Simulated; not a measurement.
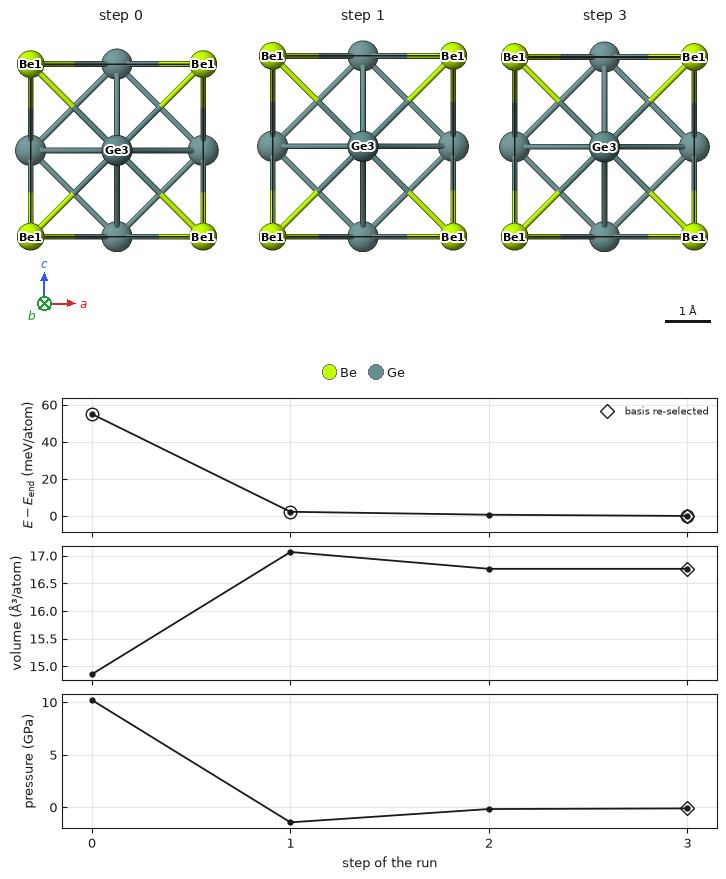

Frames of a relaxation of a crystal of BeGe3 (built on the Cu3Au (L1_2)_221 type) (coarse preliminary run), marked on the history of the run. A ball-and-stick model of the cell of the calculation, seen along the b axis.

Case: Cu3Au (L1_2) type (Pm-3m, No. 221).

All numbers below come from an electronic-structure code, DFT PBE, scalar-relativistic, plane waves, PAW.

Input
```yaml
crystal:
  lattice:
    - [3.9024335175, 0.0, 0.0]
    - [0.0, 3.9024335175, 0.0]
    - [0.0, 0.0, 3.9024335175]
  atoms:
    - { symbol: Be, position: [0.0, 0.0, 0.0] }
    - { symbol: Ge, position: [0.0, 0.5, 0.5] }
    - { symbol: Ge, position: [0.5, 0.0, 0.5] }
    - { symbol: Ge, position: [0.5, 0.5, 0.0] }
basis:
  ecutwfc: 420
kpoints:
  mp_grid: { grid: [4, 4, 4] }
hamiltonian:
  xc: pbe
scf:
  occupations: { method: gaussian, width: 0.1 }
  lower_state_search: "off"
output:
  forces: true
  stress: true
  eigenvalues: true
relax:
  adjacent_minimum: "off"
  f_tol: 0.04
  max_steps: 70
  cell: { stress_tol: 0.4 }
```

Command:
```bash
dft run input.yaml --threads 1 --pin off --max-ram 2560MiB --backend cpu --events-out ev --progress --plain --runs-dir out
```

Q: What happens along the run?

A: After 2 accepted moves (3 points after the start) the energy has fallen by 55.0 meV per atom. All forces vanish by symmetry, so only the cell relaxes. Pressure: 10.22 GPa at the start and −0.09 GPa at the end. The SCF was repeated once at an unchanged geometry on a basis and grid sized afresh for the cell, which shifted the energy by 0.7 meV per atom at most. No atom moves by more than 0.005 Å relative to the cell. Cell: a = b = c 3.902 → 4.063 Å (+4.1 %). Volume +12.8 %. Some distances before and after: Be1–Ge2 2.759 → 2.873 Å, Ge2–Ge3 2.759 → 2.873 Å. The space group stays Pm-3m (No. 221). Cost: 7.9 s on 1 thread of Intel(R) Xeon(R) Platinum 8259CL CPU @ 2.50GHz (Skylake/Cascade Lake), on a shared host, peak memory 0.39 GiB. Energy changes below include the shifts from bases selected anew. From step 0 to 1: volume +14.9 %, energy −52.8 meV per atom. From step 1 to 3: volume −1.8 %, energy −2.2 meV per atom.

| step | E − E(0), meV/atom | pressure, GPa | volume, Å³/atom | note |
| --- | --- | --- | --- | --- |
| 0 | 0.00 | 10.22 | 14.858 |  |
| 1 | -52.76 | -1.42 | 17.069 |  |
| 2 | -54.35 | -0.15 | 16.764 |  |
| 3 | -55.00 | -0.09 | 16.764 | same geometry, new basis |

Limits of the set-up: the k-point mesh may be coarse for a cell with partly filled bands.
